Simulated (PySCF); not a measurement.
# NMR shielding calculation of C$_{3}$H$_{10}$GaN

System: C$_{3}$H$_{10}$GaN, SMILES C=C[CH2][GaH2-][NH3+].
Method: GIAO PBE0/pcSseg-1 NMR shielding, non-relativistic, gas phase (PySCF 2.14.0).

The geometry comes from this level: GFN2-xTB. Figures and captions count atoms from 1; the log counts them from 0 in places.

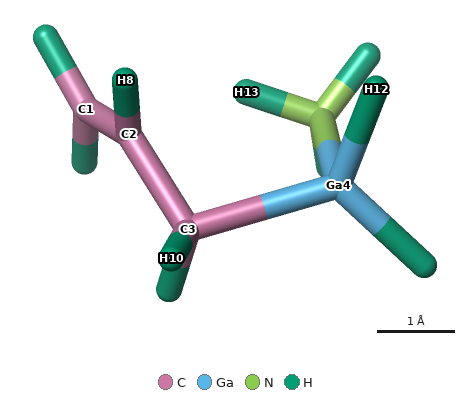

*The structure (stick view, seen at a tilt; atoms are numbered from 1 in the order of the input). Sticks mark near contacts.*

Bond lengths as drawn: C–C 1.33 to 1.48 Å, C–Ga 2.05 Å, C–H 1.08 to 1.10 Å, Ga–H 1.55 Å, Ga–N 2.14 Å and H–N 1.02 to 1.03 Å.

## Key numbers

| quantity | value |
| --- | --- |
| outcome | converged |
| total energy | −2099.237839 hartree |
| HOMO | −6.53 eV |
| LUMO | 0.17 eV |
| dipole moment | 3.75 D |
| isotropic shielding, C | 26.8 to 160.2 ppm |
| isotropic shielding, Ga | 1517.1 ppm |
| isotropic shielding, N | 246.1 ppm |
| isotropic shielding, H | 24.9 to 30.5 ppm |
| hardware | 1 CPU thread, shared host |
| wall time | 28 s |
| peak memory | 0.81 GiB |

Spin–orbit coupling is left out, which matters for the heavy atoms.

## The input
```
{"job": {"kind": "nmr", "xc": "PBE0", "basis": "pcSseg-1"}, "charge": 0, "multiplicity": 1}
C      1.278779     1.435865    -0.399637
C      1.150006     0.194196    -0.862211
C      1.062821    -1.025975    -0.029669
Ga    -0.943652    -1.402351     0.121891
N     -1.496525     0.551620     0.799438
H      1.451010     1.635542     0.649276
H      1.303906     2.290148    -1.056537
H      1.033608     0.042920    -1.930844
H      1.496939    -0.860175     0.964182
H      1.607858    -1.848628    -0.503495
H     -1.519567    -2.279610     1.267468
H     -1.796698    -1.421603    -1.177683
H     -0.778142     1.144560     0.358760
H     -1.442238     0.684963     1.807651
H     -2.412520     0.866518     0.487463
```

The first line tells a small driver script what to run in PySCF; the rest is the geometry in Å.

Launch command:
```bash
OMP_NUM_THREADS=1 python <driver script> task.json out
```

## Log
```
coarse grid: 52800 points
cycle   1  E = -2099.1406061307  dE = -3.264e-01  |g| = 9.844e-01  |ddm| = 3.345e+00
cycle   2  E = -2099.1004989712  dE =  4.011e-02  |g| = 1.109e+00  |ddm| = 1.027e+00
cycle   3  E = -2099.2364288145  dE = -1.359e-01  |g| = 9.007e-02  |ddm| = 6.377e-01
cycle   4  E = -2099.2376476340  dE = -1.219e-03  |g| = 2.582e-02  |ddm| = 8.401e-02
cycle   5  E = -2099.2377794256  dE = -1.318e-04  |g| = 1.112e-02  |ddm| = 2.557e-02
cycle   6  E = -2099.2378126510  dE = -3.323e-05  |g| = 1.664e-03  |ddm| = 1.168e-02
cycle   7  E = -2099.2378133023  dE = -6.513e-07  |g| = 6.619e-04  |ddm| = 2.147e-03
final grid: 111632 points
cycle   8  E = -2099.2378386550  dE = -5.184e-08  |g| = 8.240e-04  |ddm| = 3.213e-03
cycle   9  E = -2099.2378385174  dE =  1.376e-07  |g| = 1.108e-03  |ddm| = 1.621e-03
cycle  10  E = -2099.2378388210  dE = -3.036e-07  |g| = 1.188e-04  |ddm| = 9.400e-04
cycle  11  E = -2099.2378388247  dE = -3.670e-09  |g| = 1.235e-05  |ddm| = 1.060e-04
cycle  12  E = -2099.2378388247  dE = -3.456e-11  |g| = 7.513e-06  |ddm| = 1.975e-05
```

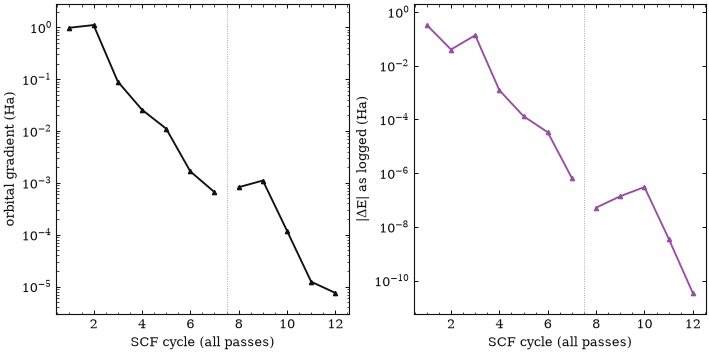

*Convergence of the self-consistent field: orbital gradient and size of the energy change against the SCF cycle. The dotted line marks the change from a coarse to the final integration grid.*

The first 7 cycles use a coarse grid, the final grid takes over at cycle 8, and the field converges after 12 cycles in all.

```
converged SCF energy = -2099.2378388247

GIAO shielding tensors (ppm)
atom      isotropic    diamagn.    paramagn.     s11        s22        s33       span
  0 C       81.839     257.062    -175.223    -19.841    108.959    156.400    176.241
  1 C       26.754     257.200    -230.446    -98.854     17.127    161.989    260.843
  2 C      160.186     251.837     -91.651    138.774    158.097    183.687     44.913
  3 Ga    1517.052    2637.272   -1120.220   1464.054   1509.576   1577.527    113.473
  4 N      246.123     318.169     -72.046    220.192    253.741    264.435     44.243
  5 H       27.143      32.782      -5.639     23.294     26.253     31.882      8.587
  6 H       26.899      30.807      -3.908     23.592     25.769     31.335      7.742
  7 H       24.867      31.929      -7.063     21.848     24.927     27.825      5.977
  8 H       29.999      31.868      -1.869     26.384     27.890     35.723      9.338
  9 H       29.625      30.009      -0.384     25.492     27.005     36.379     10.887
 10 H       27.349      28.649      -1.300     21.017     22.594     38.435     17.418
 11 H       27.800      29.387      -1.587     21.408     23.098     38.894     17.486
 12 H       27.386      31.824      -4.438     18.015     23.281     40.863     22.848
 13 H       30.505      30.755      -0.250     24.301     25.259     41.956     17.655
 14 H       30.164      30.014       0.150     23.267     25.235     41.990     18.723
```

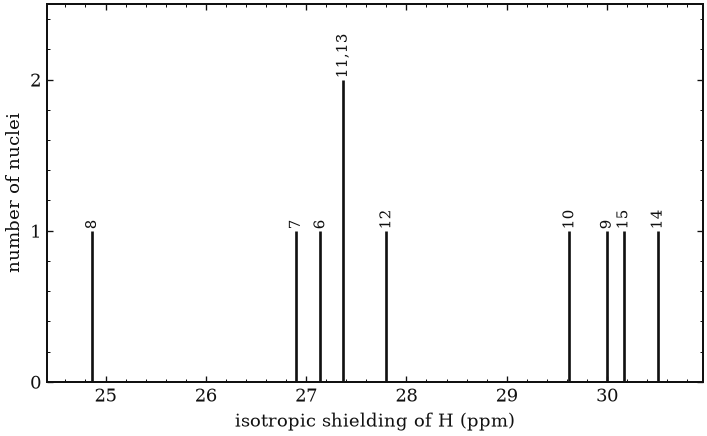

*Isotropic shieldings of the hydrogen nuclei in this fixed geometry, labelled by atom number; shielding grows to the right, so chemical shift grows to the left.*

The least shielded is H8 (24.9 ppm), the most shielded H14 (30.5 ppm).

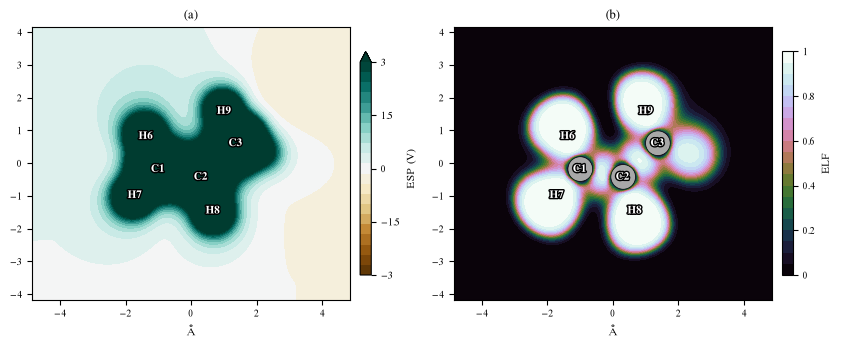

*(a) electrostatic potential; (b) electron localisation function on the plane of atoms C1, C2 and H8. Grey discs, where drawn, cover atomic cores.*

C–C (1.33 Å): the ELF peaks at about 0.95 between the atoms; a multiple bond by its length, whose ELF region spreads away from the axis. C–C (1.48 Å): the ELF peaks at about 0.95 between the atoms (a covalent bond).

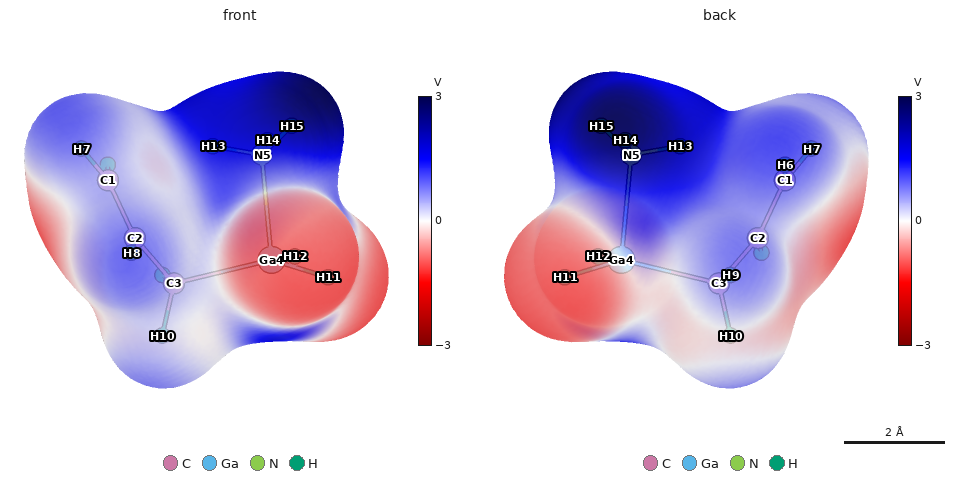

*The electrostatic potential painted on the density surface at 0.004 e/bohr³, seen face on and from behind; red is negative and blue positive.*

Its dipole moment is 3.75 D.

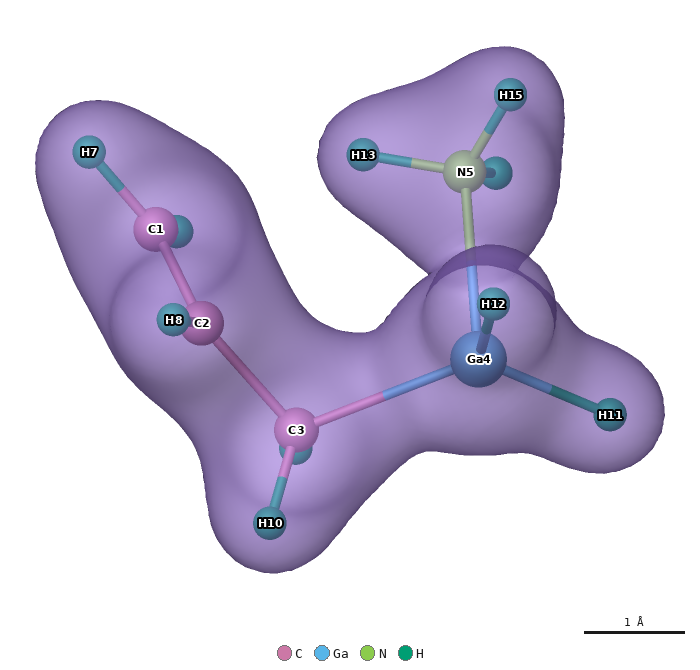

*Isosurface of the electron density at 0.3 e/Å³ (purple), seen at an oblique angle.*

At this value the surface is in one piece. On the grid the lowest density along these lines, outside the cores, is 2.3 e/Å³ (C–C, 1.33 Å), 0.66 e/Å³ (C–Ga, 2.05 Å), 0.43 e/Å³ (Ga–N, 2.14 Å) and 2.2 e/Å³ (N–H, 1.02 Å).

Hardware: one thread of Intel Xeon Platinum 8488C. The machine was shared with other jobs.
